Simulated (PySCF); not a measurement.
Frequency calculation, with input and output: C2H4Ga (charge +1)

- system: C2H4Ga, charge +1
- method: PBE0-D3(BJ)/def2-TZVPD harmonic vibrations by differences of gradients, gas phase (PySCF 2.14.0)

The geometry comes from this level: PBE0-D3(BJ)/def2-TZVPD.

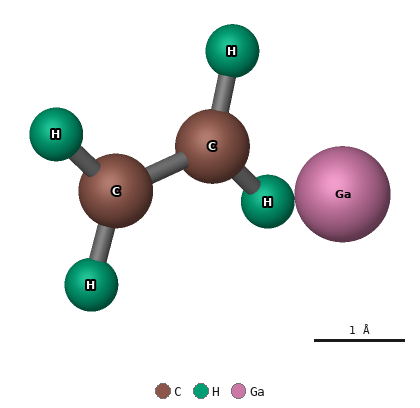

The structure as given in the input (ball-and-stick view, seen at an oblique angle). Sticks mark near contacts.

Key numbers

| quantity | value |
| --- | --- |
| outcome | converged |
| total energy | −2002.876097 hartree |
| hardware | 1 CPU thread, shared host |
| wall time | 13 min |
| peak memory | 0.77 GiB |

The input
```
{"job": {"kind": "irdft", "xc": "PBE0", "basis": "def2-TZVPD", "disp": "d3bj", "grid": 3}, "charge": 1, "multiplicity": 1, "parts": [{"atoms": "0-5", "charge": 0, "multiplicity": 1}, {"atoms": "6-6", "charge": 1, "multiplicity": 1}]}
C      0.578723    -0.005939     0.106201
C     -0.736249    -0.093264    -0.123636
H      1.228886    -0.870947     0.017687
H      1.051272     0.938864     0.356430
H     -1.372547     0.789493    -0.116096
H     -1.191922    -1.024225    -0.455071
Ga    -1.128961    -0.616738     2.474127
```

The first line tells a small driver script what to run in PySCF; the rest is the geometry in Å.

Launch command:
```bash
OMP_NUM_THREADS=1 python <driver script> task.json out
```

What the program printed
```
coarse grid: 27664 points
cycle   1  E = -2002.8186465242  dE = -2.526e-01  |g| = 6.797e-01  |ddm| = 2.187e+00
cycle   2  E = -2002.7926978487  dE =  2.595e-02  |g| = 8.961e-01  |ddm| = 2.047e+00
cycle   3  E = -2002.8758744289  dE = -8.318e-02  |g| = 3.029e-02  |ddm| = 9.762e-01
cycle   4  E = -2002.8758982199  dE = -2.379e-05  |g| = 2.897e-02  |ddm| = 9.627e-02
cycle   5  E = -2002.8761035372  dE = -2.053e-04  |g| = 6.047e-03  |ddm| = 2.992e-02
cycle   6  E = -2002.8761116912  dE = -8.154e-06  |g| = 2.009e-03  |ddm| = 9.786e-03
final grid: 88376 points
cycle   7  E = -2002.8760947771  dE =  8.000e-07  |g| = 2.755e-03  |ddm| = 6.908e-03
cycle   8  E = -2002.8760928144  dE =  1.963e-06  |g| = 3.982e-03  |ddm| = 5.878e-03
cycle   9  E = -2002.8760965699  dE = -3.756e-06  |g| = 3.677e-04  |ddm| = 3.426e-03
cycle  10  E = -2002.8760966068  dE = -3.684e-08  |g| = 2.308e-05  |ddm| = 3.413e-04
cycle  11  E = -2002.8760966068  dE = -7.913e-11  |g| = 5.792e-06  |ddm| = 3.497e-05
```

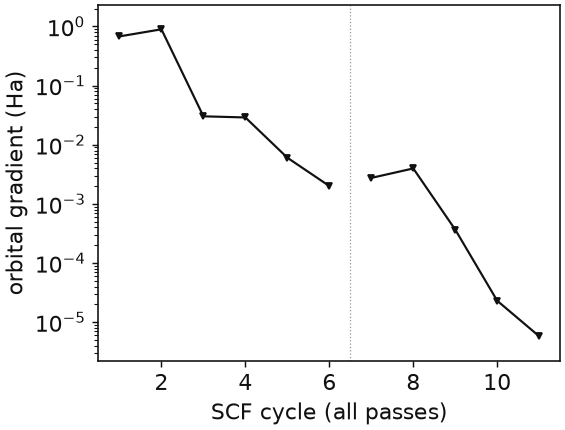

Convergence of the self-consistent field: orbital gradient against the SCF cycle. The dotted line marks the change from a coarse to the final integration grid. The first 6 cycles use a coarse grid, the final grid takes over at cycle 7, and the field converges after 11 cycles in all.

```
converged SCF energy = -2002.8760966068

mode    cm-1     km/mol
  1      71.4      2.00
  2     168.3     28.78
  3     253.0      0.33
  4     827.9      0.56
  5    1016.0     61.78
  6    1060.6     92.31
  7    1073.2      0.19
  8    1237.8      0.06
  9    1371.1     19.55
 10    1463.5     18.30
 11    1660.6     41.10
 12    3117.9      2.43
 13    3151.3      0.43
 14    3205.2      0.70
 15    3247.1      1.97
```

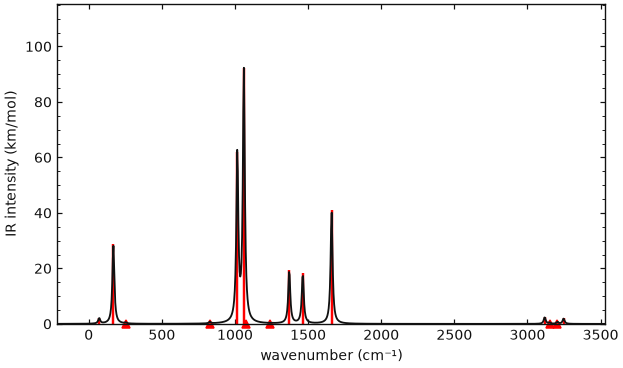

Harmonic infrared spectrum, unscaled: sticks (degenerate modes added up, dark ones marked on the axis) with a Lorentzian envelope of 16 cm⁻¹ full width, scaled to the tallest stick. 15 modes from 71 to 3247 cm⁻¹, none imaginary. The strongest line is at 1061 cm⁻¹ (92 km/mol). All modes, in cm⁻¹ (km/mol): 71 (2.0), 168 (29), 253 (0.3), 828 (0.6), 1016 (62), 1061 (92), 1073 (0.2), 1238 (0.1), 1371 (19.6), 1464 (18.3), 1661 (41), 3118 (2.4), 3151 (0.4), 3205 (0.7), 3247 (2.0).

Hardware: one thread of Arm Neoverse N1. The machine was shared with other jobs.
